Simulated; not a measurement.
A series of calculations on SiNH₅

## 1. Relaxation

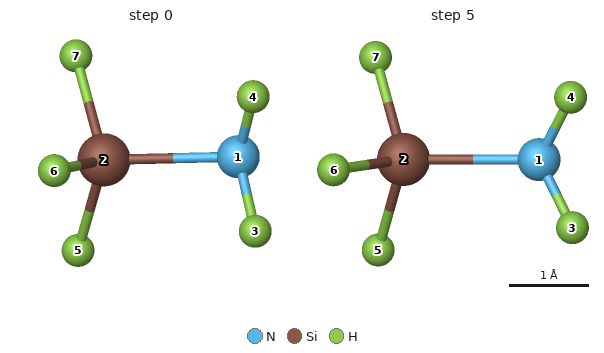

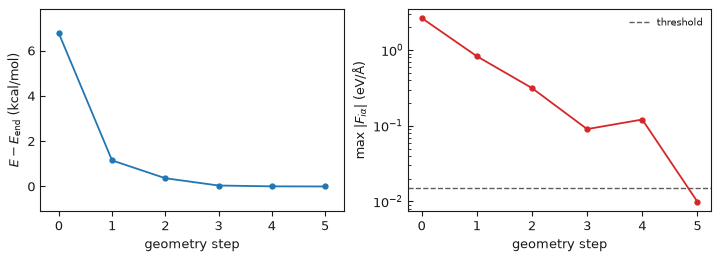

First and last geometry of a relaxation of SiNH5, with the history of the run. Style: ball-and-stick. Shown at a tilt.

The run was meant to prepare an end point of a later path (torsion) calculation, from a guessed geometry; whether the relaxed structure still is that end point isn't judged here.

Theory: RKS PBE/def2-SVP. Set-up: no spin polarisation; force threshold 0.015 eV/Å; at most 40 steps.

Question: What do the curves and the structures tell?

Answer: It converged. After 5 geometry steps the energy has fallen by 6.77 kcal/mol. Largest force component: 2.7 eV/Å at the start, 0.0099 eV/Å at the end. The atom that moves furthest after the best rigid fit is H6 (0.30 Å). By element the largest moves are H 0.30 Å, N 0.08 Å, Si 0.06 Å. Some distances before and after: N1–H3 1.087 → 1.024 Å, Si2–H6 1.482 → 1.516 Å, N1–H4 0.995 → 1.024 Å, Si2–H5 1.487 → 1.504 Å. Bond angles that change, for instance: Si2–N1–H3 103.9° → 117.5°, Si2–N1–H4 107.2° → 117.6°, N1–Si2–H6 107.1° → 117.3°. The run took roughly 8 core-seconds on a shared host.

## 2. Relaxation

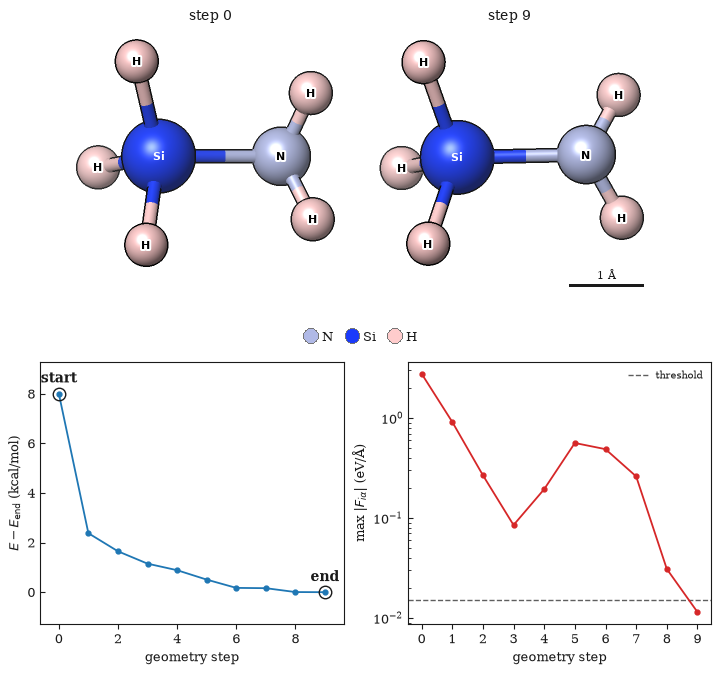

First and last geometry of a relaxation of SiNH5, with the history of the run. A ball-and-stick model, seen face on.

The run was meant to prepare an end point of a later path (torsion) calculation, from a guessed geometry; whether the relaxed structure still is that end point isn't judged here.

These are results of an electronic-structure code, RKS PBE/def2-SVP, not measurements.

Input file:
```yaml
crystal:
  periodic: [false, false, false]
  atoms:
    - { symbol: "N", position_ang: [-0.0191, -1.1153, -0.1074] }
    - { symbol: Si, position_ang: [0.1445, 0.608, -0.1519] }
    - { symbol: H, position_ang: [-1.0939, -1.2741, -0.0765] }
    - { symbol: H, position_ang: [0.4206, -1.4305, 0.7277] }
    - { symbol: H, position_ang: [0.91143, 1.04905, 1.04279] }
    - { symbol: H, position_ang: [0.85808, 0.94647, -1.40573] }
    - { symbol: H, position_ang: [-1.26045, 1.15519, -0.1792] }
basis:
  gaussian: { orbitals: def2-SVP }
hamiltonian:
  xc: pbe
relax:
  f_tol: 0.015
  max_steps: 40
output:
  orbitals: {}
```

Command:
```bash
dft run input.yaml --threads 1 --pin off --max-ram 2048MiB --backend cpu --events-out ev --progress --plain --runs-dir out
```

Did the run converge, and what did it change?

It converged. The energy falls by 8.01 kcal/mol in 9 geometry steps. The largest force component goes from 2.8 to 0.011 eV/Å. The largest move after the best rigid fit is that of N1, 0.50 Å. By element the largest moves are N 0.50 Å, H 0.36 Å, Si 0.08 Å. Near-neighbour distances that change, for instance: N1–H3 1.087 → 1.024 Å, Si2–H6 1.482 → 1.516 Å, N1–H4 0.995 → 1.024 Å, Si2–H5 1.487 → 1.504 Å. Among the angles between lasting bonds that change: Si2–N1–H3 103.9° → 117.6°, Si2–N1–H4 107.2° → 117.6°, N1–Si2–H6 107.1° → 117.3°. The run took about 14 core-seconds on a shared host.

## 3. Path

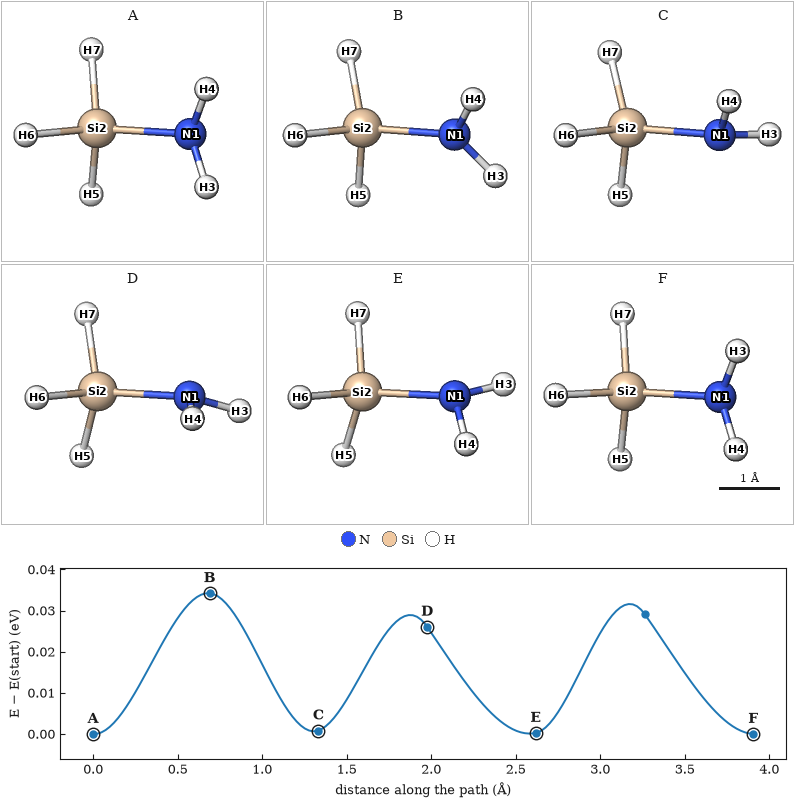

A nudged-elastic-band calculation for SiNH5. Images are numbered from 0 (start) to 6 (end). Frames A to F are images 0, 1, 2, 3, 4, 6. The picture is a ball-and-stick view, seen at a tilt.

All numbers below come from an electronic-structure code, RKS PBE/def2-SVP.

Input
```yaml
crystal:
  periodic: [false, false, false]
  atoms:
    - { symbol: "N", position_ang: [-0.080867, -1.101984, -0.055622] }
    - { symbol: Si, position_ang: [0.12895, 0.633879, -0.096321] }
    - { symbol: H, position_ang: [-1.034171, -1.465853, -0.144505] }
    - { symbol: H, position_ang: [0.412653, -1.622013, 0.676036] }
    - { symbol: H, position_ang: [-0.534116, 1.144025, -1.346578] }
    - { symbol: H, position_ang: [-0.437575, 1.430573, 1.062301] }
    - { symbol: H, position_ang: [1.606427, 0.913372, -0.14101] }
basis:
  gaussian: { orbitals: def2-SVP }
hamiltonian:
  xc: pbe
neb:
  order_check: false
  images: 5
  f_tol: 0.05
  max_iterations: 60
  initial_path: idpp
  final_atoms:
    - { symbol: "N", position_ang: [-0.08190952, -1.10122414, -0.05543331] }
    - { symbol: Si, position_ang: [0.12882341, 0.63377715, -0.09643345] }
    - { symbol: H, position_ang: [0.41483497, -1.62281946, 0.67220233] }
    - { symbol: H, position_ang: [-1.03482637, -1.46581129, -0.14100794] }
    - { symbol: H, position_ang: [-0.53593709, 1.14444773, -1.34562035] }
    - { symbol: H, position_ang: [-0.43612987, 1.43111567, 1.06252102] }
    - { symbol: H, position_ang: [1.60644546, 0.91251334, -0.14192731] }
```

Command:
```bash
dft run input.yaml --threads 1 --pin off --max-ram 2048MiB --backend cpu --events-out ev --progress --plain --runs-dir out
```

Describe the mechanism and the energy profile.

The barrier is about 0.034 eV in both directions, with image 1 at the top; the ends have the same energy. The profile has 3 maxima (images 1, 3, 5) with a dip at image 2, 4 (0.001 eV, 0.000 eV), so the process runs in steps. The path has more than one stage, and so few images may leave a stage unresolved. No bond forms or breaks between the ends. Bond angles that change up to the highest image, for instance: Si2–N1–H4 117.6° → 124.2°, N1–Si2–H7 107.6° → 114.1°. The band converged in 15 iterations. The largest component of the band force went from 1.1 to 0.039 eV/Å. The climbing image converged on the top of the path. Its vibrational analysis gives one imaginary mode (300i cm⁻¹), as a transition state must have.
